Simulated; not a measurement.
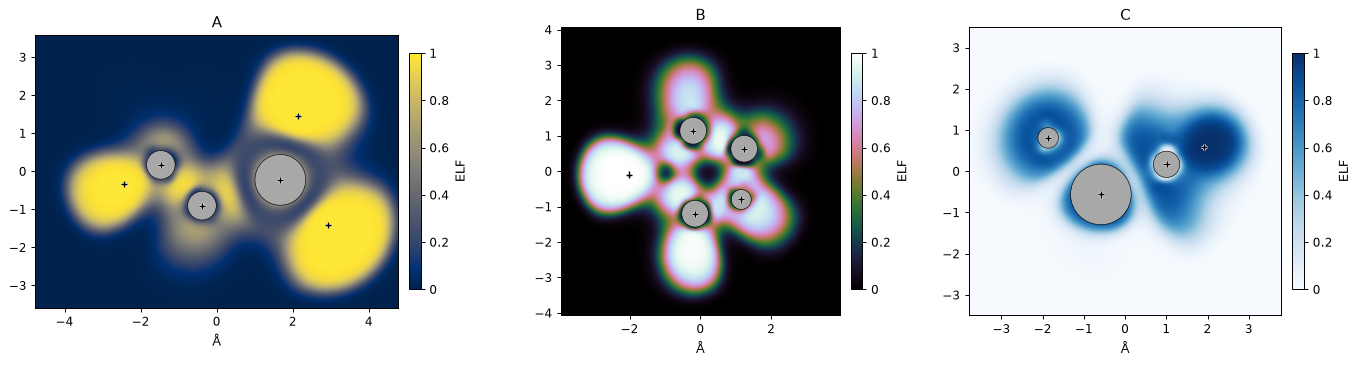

The electron localisation function of 3 systems, each on a plane through atoms (crosses mark nuclei in the plane; grey discs cover the cores).

Computed with RKS PBE0-D4/def2-TZVPP.

System 1: F₃HNTa (SMILES [NH]=[Ta]([F])([F])[F]), the plane of atoms N1, Ta2 and F5. Geometry: PBE0-D4/def2-TZVP; core potentials replace the inner electrons of Ta.

```xyz
6

N    -0.7856    0.6775    0.7520
Ta    0.2861   -0.2532   -0.2750
F     1.4888   -1.1870    0.8186
F    -0.7505   -1.4467   -1.2826
F     1.2038    0.9328   -1.3999
H    -1.4005    1.2127    1.3407
```

System 2: C₄H₁₁In (SMILES CC(C)[CH2][InH2]), the plane of atoms C4, In5 and H15. Geometry: PBE0-D4/def2-TZVP; core potentials replace the inner electrons of In.

```yaml
atoms:
  - { symbol: C, position_ang: [0.8434, 0.3289, -1.3740] }
  - { symbol: C, position_ang: [0.3886, -0.7039, -0.3539] }
  - { symbol: C, position_ang: [-1.0567, -1.1096, -0.6003] }
  - { symbol: C, position_ang: [0.5997, -0.2147, 1.0741] }
  - { symbol: In, position_ang: [-0.4950, 1.5578, 1.6786] }
  - { symbol: H, position_ang: [0.7541, -0.0519, -2.3948] }
  - { symbol: H, position_ang: [0.2310, 1.2354, -1.3084] }
  - { symbol: H, position_ang: [1.8865, 0.6142, -1.2128] }
  - { symbol: H, position_ang: [1.0095, -1.6006, -0.4963] }
  - { symbol: H, position_ang: [-1.7234, -0.2442, -0.5122] }
  - { symbol: H, position_ang: [-1.3861, -1.8636, 0.1198] }
  - { symbol: H, position_ang: [-1.1899, -1.5233, -1.6033] }
  - { symbol: H, position_ang: [0.3331, -0.9956, 1.7957] }
  - { symbol: H, position_ang: [1.6577, 0.0067, 1.2564] }
  - { symbol: H, position_ang: [-0.2813, 2.1402, 3.2979] }
  - { symbol: H, position_ang: [-1.5712, 2.4241, 0.6336] }
```

System 3: C₄H₆F₂O (SMILES FC1CCOC1F), the plane of atoms C3, C4 and O5. Geometry: PBE0-D4/def2-TZVP.

```xyz
13

F     0.4479   -1.6988    1.0101
C     0.3149   -0.3223    0.9713
C    -1.0086    0.0612    0.3473
C    -0.7127   -0.0296   -1.1478
O     0.7143    0.0420   -1.2765
C     1.2953    0.2221   -0.0538
F     1.4634    1.5750    0.2144
H     0.4847    0.0682    1.9750
H    -1.2566    1.0827    0.6400
H    -1.8100   -0.6016    0.6720
H    -1.1623    0.7860   -1.7167
H    -1.0336   -0.9803   -1.5786
H     2.2838   -0.2396   -0.0418
```

Which map belongs to which system?

Panel A is system 2, C₄H₁₁In: the plane holds C, In and H. C–C (1.52 Å): the ELF peaks at about 0.95 between the atoms; localised, covalent bonding. Panel B is system 3, C₄H₆F₂O: the plane holds C, O and H. C–O (1.37 Å): the ELF peaks at about 0.85 between the atoms (a polar covalent bond). Panel C is system 1, F₃HNTa: the plane holds N, Ta, F and H. Ta–N (1.75 Å): the ELF peaks at about 0.75 in the valence shell of N, 0.5 Å from its nucleus, and drops to about 0.30 between the two atoms.

Timing: 3 timed runs behind this (PBE0-D4/def2-TZVPP single point; inputs of 6 to 16 atoms) needed 1.6 to 6.5 s of wall time each, on 4 threads of various AMD EPYC, Arm Neoverse and Intel Xeon processors. Launch command of the longest: `dft run in.yaml --threads 4 --pin off --events-out ev --progress --plain --max-ram 11315MiB`. The hosts were shared with other jobs. The program was a development build.
